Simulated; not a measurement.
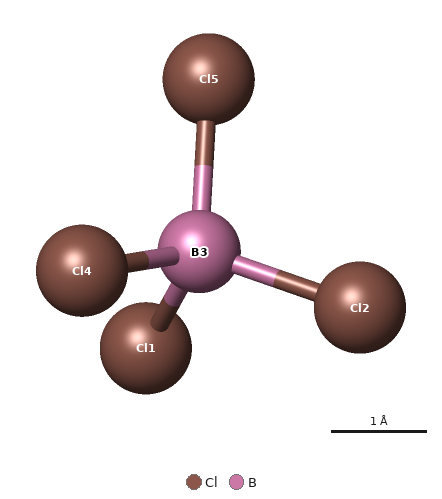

The input geometry (ball-and-stick view, seen at a tilt; atoms are numbered from 1 in the order of the input).

Run report: BCl₄ (charge −1), geometry relaxation

The run: geometry relaxation of BCl₄, charge −1. Method and program: RKS PBE0-D4/def2-SVPD.

Figures and captions count atoms from 1; the log counts them from 0 in places.

## What the program printed
```
The last accepted step is kept in [file] (removed where the run ends without a failure and the disk answers)
Engine: dft, x86_64-unknown-linux-gnu
Functional definition: PBE0
  parameter a = 0.25
  parameter kappa = 0.804
  parameter beta = 0.06672455060314922
  exchange = (1 - a)*pbe_x(kappa = kappa, mu = beta*pi^2/3) + a*exact_x
  correlation = pbe_c(beta = beta)
1293 factors; integrals over basis functions are off by at most 1.6e-4 eV
mean field evaluation 1: about -50740.6794 eV, gradient 1.6e1 eV
mean field evaluation 2: about -50739.6367 eV, gradient 2.6e1 eV
mean field evaluation 4: about -50741.3955 eV, gradient 3.5e-1 eV
mean field evaluation 8: about -50741.4468 eV, gradient 5.5e-3 eV
mean field -50741.44680482 eV, -1864.7137762892 hartree, gradient 5.6e-5 eV, S^2 0.000000; 0 other end points of the search recorded, 0 dependent functions left out
the calculation of the forces begins
reference -50741.44683512 eV, -1864.7137774027 hartree; 37, 37 occupied and 91, 91 virtual orbitals, 1293 factors
relax step   1: F+E_penalty+E_count = -50741.65472582 eV  Δ(F+E_penalty+E_count) = +0.000e0 eV  max|allowed force component| = 2.741e-1 eV/Å  Δτ_max = 0.0000 Å  (23 SCF iters, accepted)
these checks for a lower state are left out or cut short: starts, cluster_reference, orbital_swaps, neighbouring_geometries, increment
1293 factors; integrals over basis functions are off by at most 1.6e-4 eV
mean field evaluation 16: about -50741.4520 eV, gradient 2.0e-1 eV
mean field -50741.45216862 eV, -1864.7139734053 hartree, gradient 7.9e-6 eV, S^2 0.000000; 0 other end points of the search recorded, 0 dependent functions left out
the calculation of the forces begins
reference -50741.45219883 eV, -1864.7139745155 hartree; 37, 37 occupied and 91, 91 virtual orbitals, 1293 factors
relax step   2: F+E_penalty+E_count = -50741.66067976 eV  Δ(F+E_penalty+E_count) = -5.954e-3 eV  max|allowed force component| = 1.131e-1 eV/Å  Δτ_max = 0.0095 Å  (28 SCF iters, accepted)
these checks for a lower state are left out or cut short: starts, cluster_reference, orbital_swaps, neighbouring_geometries, increment
1293 factors; integrals over basis functions are off by at most 1.6e-4 eV
mean field -50741.45286018 eV, -1864.7139988196 hartree, gradient 7.9e-6 eV, S^2 0.000000; 0 other end points of the search recorded, 0 dependent functions left out
the calculation of the forces begins
reference -50741.45289033 eV, -1864.7139999276 hartree; 37, 37 occupied and 91, 91 virtual orbitals, 1293 factors
relax step   3: F+E_penalty+E_count = -50741.66175860 eV  Δ(F+E_penalty+E_count) = -1.079e-3 eV  max|allowed force component| = 1.268e-2 eV/Å  Δτ_max = 0.0064 Å  (28 SCF iters, accepted)
these checks for a lower state are left out or cut short: starts, cluster_reference, orbital_swaps, neighbouring_geometries, increment
1293 factors; integrals over basis functions are off by at most 1.6e-4 eV
mean field evaluation 32: about -50741.4529 eV, gradient 1.2e-5 eV
mean field -50741.45289936 eV, -1864.7140002595 hartree, gradient 1.2e-5 eV, S^2 0.000000; 0 other end points of the search recorded, 0 dependent functions left out
the calculation of the forces begins
reference -50741.45292951 eV, -1864.7140013675 hartree; 37, 37 occupied and 91, 91 virtual orbitals, 1293 factors
relax step   4: F+E_penalty+E_count = -50741.66178478 eV  Δ(F+E_penalty+E_count) = -2.618e-5 eV  max|allowed force component| = 1.036e-4 eV/Å  Δτ_max = 0.0013 Å  (23 SCF iters, accepted)
```

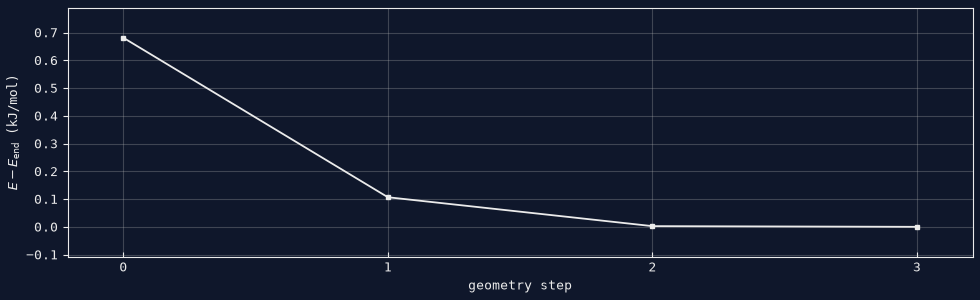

Progress of the relaxation, step by step (the first geometry is step 0 here and step 1 in the log). After 3 geometry steps the energy has fallen by 0.68 kJ/mol. Largest force component: 0.27 eV/Å at the start, 0.0001 eV/Å at the end. The largest moves after the best rigid fit, 0.014 Å, are those of Cl4 and Cl5. By element the largest moves are Cl 0.014 Å, B 0.002 Å. Among the contacts that change: B3–Cl4 1.879 → 1.867 Å. (Atoms are counted from 1 in the order of the input.)

```
1293 factors; integrals over basis functions are off by at most 1.6e-4 eV
mean field -50741.45289936 eV, -1864.7140002595 hartree, gradient 1.2e-5 eV, S^2 0.000000; 1 other end points of the search recorded, 0 dependent functions left out
the calculation of the forces begins
reference -50741.45292951 eV, -1864.7140013675 hartree; 37, 37 occupied and 91, 91 virtual orbitals, 1293 factors
Total energy: -50741.66181493 eV, -1864.7216777652 hartree
Atom 0 at     0.734624    -0.478405    -1.647869 Å, force    -0.000058    -0.000042    -0.000084 eV/Å
Atom 1 at     1.000986    -0.769994     1.374511 Å, force    -0.000035    -0.000067     0.000103 eV/Å
Atom 2 at     0.000008    -0.000002     0.000022 Å, force     0.000094     0.000029    -0.000034 eV/Å
Atom 3 at    -1.761584    -0.609576     0.096459 Å, force     0.000103     0.000058     0.000001 eV/Å
Atom 4 at     0.026066     1.857977     0.176976 Å, force    -0.000104     0.000022     0.000014 eV/Å
Dipole moment:    -0.000003    -0.000002     0.000003 e Å
```

## Trajectory as extended XYZ (Å, eV, eV/Å), 4 frames, from step=1 to step=4
```
5
Properties=species:S:1:pos:R:3:forces:R:3 step=1 energy=-50741.65473
Cl    0.7402   -0.4819   -1.6594   -0.1129   0.0701   0.2432
Cl    1.0080   -0.7742    1.3829   -0.1365   0.0967  -0.1769
B    -0.0007   -0.0008    0.0012    0.0062   0.0178  -0.0283
Cl   -1.7745   -0.6144    0.0968    0.2544   0.0895  -0.0114
Cl    0.0272    1.8712    0.1786   -0.0111  -0.2741  -0.0266
5
Properties=species:S:1:pos:R:3:forces:R:3 step=2 energy=-50741.66068
Cl    0.7365   -0.4799   -1.6531   -0.0428   0.0302   0.1051
Cl    1.0031   -0.7722    1.3782   -0.0472   0.0405  -0.0707
B     0.0006   -0.0004    0.0008   -0.0069   0.0114  -0.0195
Cl   -1.7657   -0.6109    0.0968    0.0939   0.0309  -0.0051
Cl    0.0256    1.8634    0.1774    0.0030  -0.1131  -0.0099
5
Properties=species:S:1:pos:R:3:forces:R:3 step=3 energy=-50741.66176
Cl    0.7351   -0.4781   -1.6471   -0.0040  -0.0030  -0.0068
Cl    1.0013   -0.7692    1.3735    0.0006  -0.0084   0.0127
B    -0.0009   -0.0003    0.0003    0.0065   0.0050  -0.0073
Cl   -1.7625   -0.6101    0.0964    0.0052   0.0036   0.0007
Cl    0.0271    1.8577    0.1770   -0.0082   0.0029   0.0007
5
Properties=species:S:1:pos:R:3:forces:R:3 step=4 energy=-50741.66178
Cl    0.7346   -0.4784   -1.6479   -0.0001   0.0000  -0.0001
Cl    1.0010   -0.7700    1.3745    0.0000  -0.0001   0.0001
B     0.0000    0.0000    0.0000    0.0001   0.0000   0.0000
Cl   -1.7616   -0.6096    0.0965    0.0001   0.0001   0.0000
Cl    0.0261    1.8580    0.1770   -0.0001   0.0000   0.0000
```

This output came from the following input.

## Input
```yaml
crystal:
  periodic: [false, false, false]
  atoms:
    - { symbol: Cl, position_ang: [0.740166, -0.48191, -1.659384] }
    - { symbol: Cl, position_ang: [1.007968, -0.774186, 1.382913] }
    - { symbol: B, position_ang: [-0.000746, -0.000762, 0.001166] }
    - { symbol: Cl, position_ang: [-1.774509, -0.614359, 0.096784] }
    - { symbol: Cl, position_ang: [0.027221, 1.871217, 0.17862] }
total_charge: -1
basis:
  gaussian: { orbitals: def2-SVPD }
hamiltonian:
  xc: pbe0
  dispersion: d4
output:
  forces: true
relax:
  f_tol: 0.003
  max_steps: 120
```

Command:
```bash
dft run input.yaml --threads 1 --pin off --max-ram 2560MiB --backend cpu --events-out ev --progress --plain --runs-dir out
```

## Summary

```tsv
quantity	value
outcome	converged
total energy	−50741.6618 eV
mean-field energy	−50741.4529 eV
largest force (length of the vector) at the end	under 0.001 eV/Å
hardware	1 thread of Intel Xeon @ 2.50GHz (Skylake/Cascade Lake), 189 GiB of memory available, shared host
wall time	1.8 min (CPU time 70 s; the host was busy)
peak memory	0.34 GiB
```
